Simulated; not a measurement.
C$_{2}$H$_{7}$FSi: several calculations on one system

### Relaxation

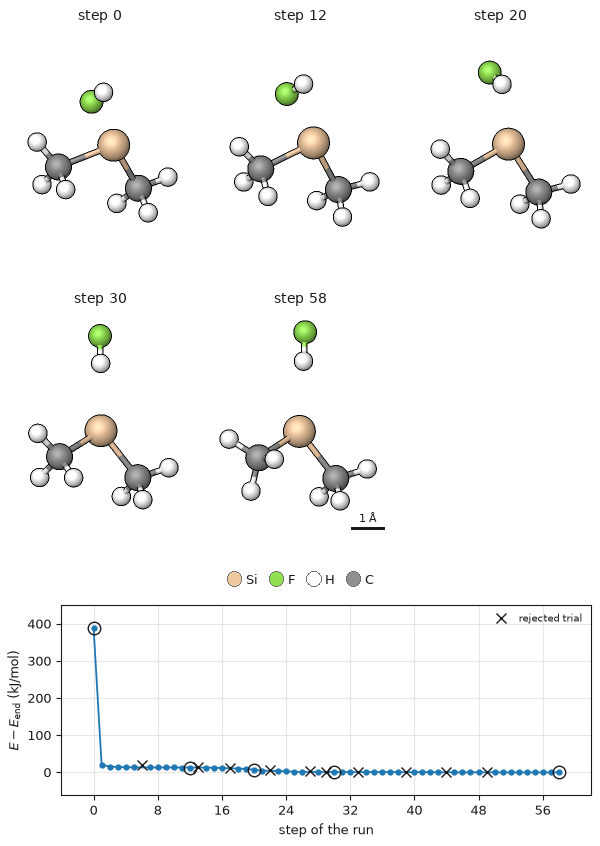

Frames of a relaxation of C2H7FSi (started from a transition state, displaced along its imaginary mode), marked on the history of the run. Style: ball-and-stick. Shown at a tilt.

Level of theory: RKS PBE0-D4/def2-TZVP.

Input file:
```yaml
crystal:
  periodic: [false, false, false]
  atoms:
    - {symbol: Si, position_ang: [0.869955, -0.257384, -0.009297]}
    - {symbol: F, position_ang: [0.553790, 0.387096, -2.172157]}
    - {symbol: H, position_ang: [1.170599, 0.163779, -2.012103]}
    - {symbol: C, position_ang: [0.225559, 1.332182, 0.767910]}
    - {symbol: C, position_ang: [-0.598039, -1.434410, 0.062606]}
    - {symbol: H, position_ang: [0.309070, 1.113794, 1.841171]}
    - {symbol: H, position_ang: [0.877488, 2.187215, 0.564253]}
    - {symbol: H, position_ang: [-0.807472, 1.589843, 0.548834]}
    - {symbol: H, position_ang: [-0.588999, -1.754264, 1.112995]}
    - {symbol: H, position_ang: [-0.442424, -2.329203, -0.548915]}
    - {symbol: H, position_ang: [-1.569527, -0.998548, -0.155297]}
basis:
  gaussian: {orbitals: def2-TZVP}
hamiltonian: {xc: pbe0, dispersion: d4}
relax: {f_tol: 0.005, max_steps: 200}
```

Run as
```bash
dft run in.yaml --threads 4 --pin off --events-out ev --progress --plain --max-ram 9574MiB
```

> What happens along the run?

F2 moves most after the best rigid fit: 1.68 Å. By element the largest moves are F 1.68 Å, H 0.96 Å, Si 0.81 Å, C 0.24 Å. Among the contacts that change: Si1–F2 2.279 → 3.239 Å, F2–H3 0.675 → 0.946 Å, Si1–H3 2.069 → 2.293 Å, C5–H11 1.087 → 1.102 Å. Among the angles between lasting bonds that change: Si1–C5–H9 102.3° → 113.9°, Si1–C5–H11 116.0° → 105.4°, Si1–C4–H6 102.1° → 105.6°. Among other motions, groups turn about Si1–C5 by about 40°. The energy falls by 389.0 kJ/mol in 48 accepted moves (58 points after the start). The largest force component goes from 37 to 0.0047 eV/Å. The line search rejected the trial steps at points 6, 13, 17, 22, 27, 29, 33, 39 and more of the run, counted from 0. From step 0 to 12: F2 moves most (0.45 Å), energy −376.1 kJ/mol. From step 12 to 20: F2 moves most (0.68 Å), energy −5.86 kJ/mol. From step 20 to 30: F2 moves most (0.67 Å), energy −6.22 kJ/mol. From step 30 to 58: H atoms move most (0.65 Å), energy −0.90 kJ/mol.

### Relaxation

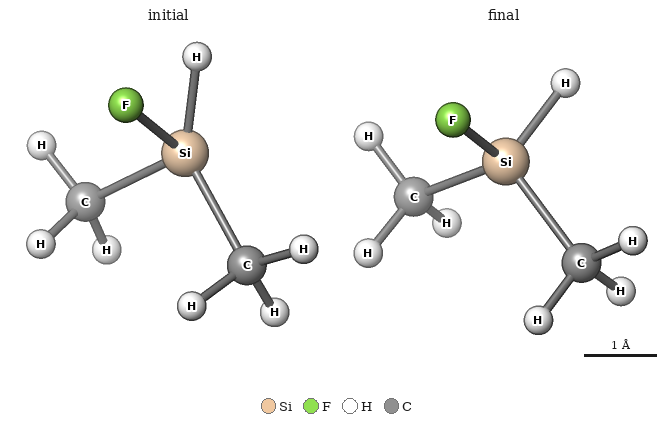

The structure of C2H7FSi (started from a transition state, displaced along its imaginary mode) before (left) and after (right) a relaxation, at one scale.

Style: ball-and-stick. Shown from a free direction.

All numbers below come from an electronic-structure code, RKS PBE0-D4/def2-TZVP.

Input file:
```yaml
crystal:
  periodic: [false, false, false]
  atoms:
    - {symbol: Si, position_ang: [0.702144, -0.099283, -0.431065]}
    - {symbol: F, position_ang: [0.168438, 0.473759, -2.070490]}
    - {symbol: H, position_ang: [1.555637, -0.054142, -1.606818]}
    - {symbol: C, position_ang: [0.269838, 1.321833, 0.754651]}
    - {symbol: C, position_ang: [-0.554486, -1.441821, 0.050234]}
    - {symbol: H, position_ang: [0.330872, 1.090496, 1.822229]}
    - {symbol: H, position_ang: [0.869568, 2.207389, 0.553855]}
    - {symbol: H, position_ang: [-0.784603, 1.567174, 0.546433]}
    - {symbol: H, position_ang: [-0.565820, -1.735950, 1.103589]}
    - {symbol: H, position_ang: [-0.451298, -2.333943, -0.561918]}
    - {symbol: H, position_ang: [-1.540289, -0.995413, -0.160700]}
basis:
  gaussian: {orbitals: def2-TZVP}
hamiltonian: {xc: pbe0, dispersion: d4}
relax: {f_tol: 0.005, max_steps: 200}
```

Command:
```bash
dft run in.yaml --threads 4 --pin off --events-out ev --progress --plain --max-ram 9574MiB
```

Describe what moved and what it gained.

Answer. Over 10 accepted moves (11 points after the start) the energy falls by 61.8 kcal/mol. The largest force component goes from 3 to 0.0021 eV/Å. The line search rejected the trial step at point 7 of the run, counted from 0. The atom that moves furthest after the best rigid fit is H3 (1.00 Å). By element the largest moves are H 1.00 Å, Si 0.33 Å, F 0.25 Å, C 0.16 Å. Among the contacts that change: Si1–F2 1.817 → 1.609 Å, Si1–C4 1.901 → 1.857 Å, Si1–H3 1.454 → 1.488 Å, C4–H8 1.102 → 1.093 Å. Among the angles between lasting bonds that change: F2–Si1–H3 55.4° → 106.5°, H3–Si1–C4 127.9° → 110.5°, C4–Si1–C5 102.7° → 112.7°. The run took 25 s on 4 threads of Arm Neoverse V2 (shared host).

### Reaction

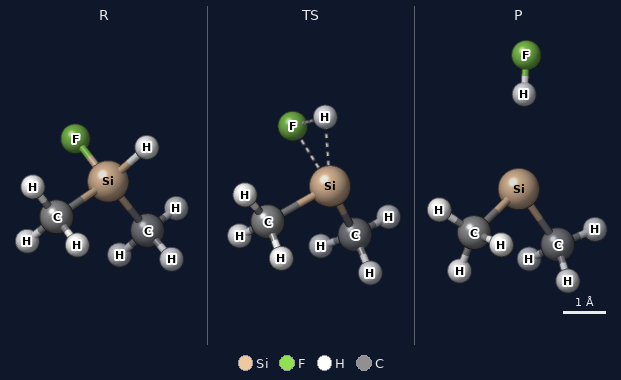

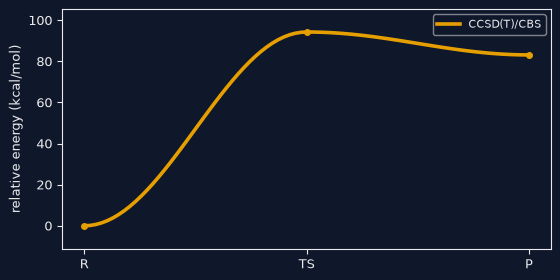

A reaction step of C$_{2}$H$_{7}$FSi, with its energy diagram. A ball-and-stick model, seen from a free direction. Dashed sticks mark bonds that form or break.

Stationary points at PBE0-D4/def2-TZVP, single-point energies with CCSD(T)/CBS (def2-TZVPP where no basis is named). The energies are electronic, without zero-point or thermal terms, and both ends are the minima reached downhill from the saddle, with any fragments still in contact. CCSD(T)/CBS stands for a frozen-core estimate: MP2 correlation extrapolated from def2-TZVPP and def2-QZVPP, CCSD(T) minus MP2 from the smaller set.

### What happens, and what does it cost?

Counted by bonded pieces, R holds C₂H₇FSi and P holds C₂H₆Si + HF. From R over the saddle to P, a bond forms: F–H (2.48 → 1.11 → 0.95 Å). Bonds break: F–Si (1.61 → 2.04 → 3.24 Å), H–Si (1.49 → 1.71 → 2.29 Å). The saddle has one imaginary mode, 959i cm⁻¹. With CCSD(T)/CBS the barrier is 94.3 kcal/mol from R and 11.2 kcal/mol from P, and P lies 83.1 kcal/mol above R.
